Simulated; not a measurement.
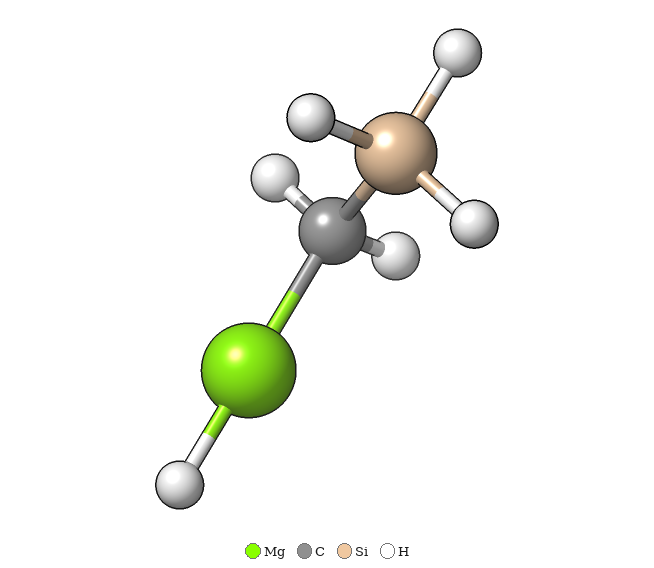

Rendered structure (ball-and-stick style).

The geometry was computed by an optimisation with PBE0-D4/def2-TZVP. No frequency run is at hand to confirm it as a minimum.

Describe the molecule.

The molecule is CH6MgSi. This geometry has Cs symmetry. Coordination: 1 Mg linear; 1 C tetrahedral; 1 Si tetrahedral.

The parts below concern this one geometry. Atoms keep their numbers from picture to picture.

**Geometry**

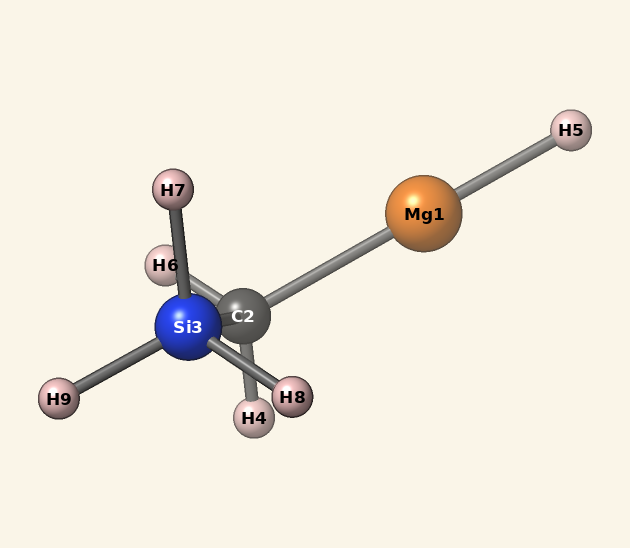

C2 lies behind Si3. The molecule seen a little off the Si3–C2 bond, Si3 in front. Atoms fade into the background with distance from the viewer. No frequency run is at hand to confirm it as a minimum.

What is the torsion angle H7–Si3–C2–Mg1? The sign is positive where the front bond must turn clockwise to cover the back bond.

58°, synclinal (gauche). The bonds about Si3–C2 are staggered.

**Electronic properties**

No frequency run is at hand to confirm it as a minimum. Level of theory: RKS PBE0-D4/def2-TZVPP.

What is the HOMO–LUMO gap?

6.42 eV.

Estimate the HOMO energy (Kohn–Sham orbital).

−7.00 eV.

What is the dispersion correction?

−13.1 kJ/mol.

**Charges**

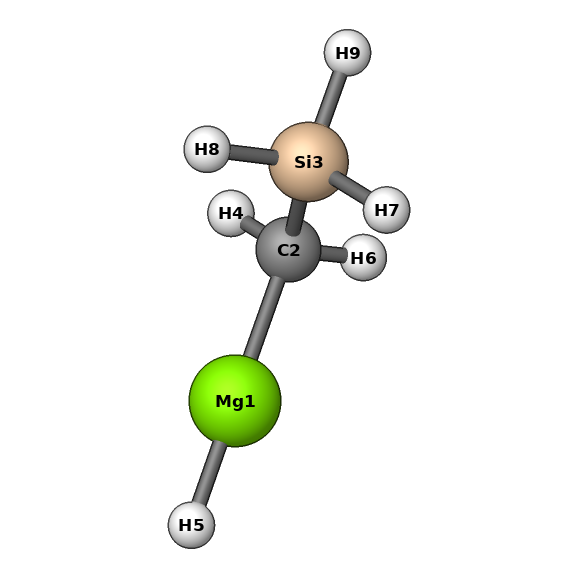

The questions are on Mulliken charges. No frequency run is at hand to confirm it as a minimum. Method: RKS PBE0-D4/def2-TZVP.

Which atom carries the highest charge (most positive or least negative)?

Mg1 (0.48 e).

And the lowest?

C2 (−0.69 e).

List the Mulliken charges.

```json
{"atom": "Mg1", "value (e)": "0.48"}
{"atom": "C2", "value (e)": "−0.69"}
{"atom": "Si3", "value (e)": "0.13"}
{"atom": "H4", "value (e)": "0.16"}
{"atom": "H5", "value (e)": "−0.12"}
{"atom": "H6", "value (e)": "0.16"}
{"atom": "H7", "value (e)": "−0.04"}
{"atom": "H8", "value (e)": "−0.04"}
{"atom": "H9", "value (e)": "−0.04"}
```

**Dipole moment**

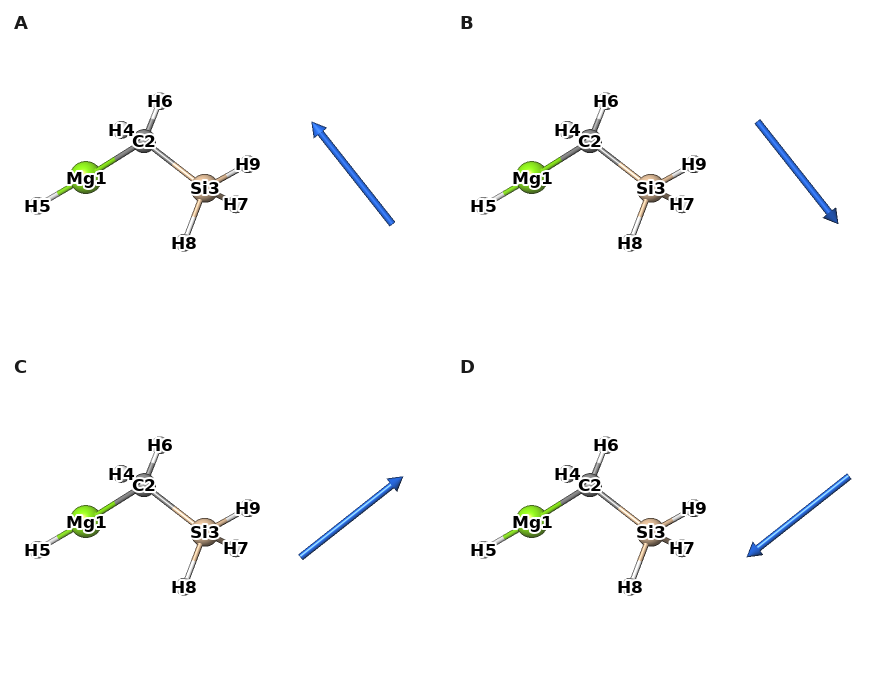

The same molecule four times, each with an arrow. No frequency run is at hand to confirm it as a minimum. Properties computed with RKS PBE0-D4/def2-TZVP.

Which arrow points along the dipole moment, from the negative to the positive end?

A. The dipole moment is 1.36 D; it points from the side of H7, H8 to the side of H4, H5, H6 (the outermost atoms at the two ends).

Mulliken values depend strongly on the basis set and can even reverse the polarity of a bond.

Wall-clock times with 9 atoms in the input: PBE0-D4/def2-TZVPP, 2.9 s; PBE0-D4/def2-TZVP, 15 s. They ran on 2 threads of Arm Neoverse V1. Launch command: `dft run in.yaml --threads 2 --pin off --events-out ev --progress --plain --max-ram 4352MiB`. Each time covers all that its run computed. The hosts were shared, and the program was a development build.
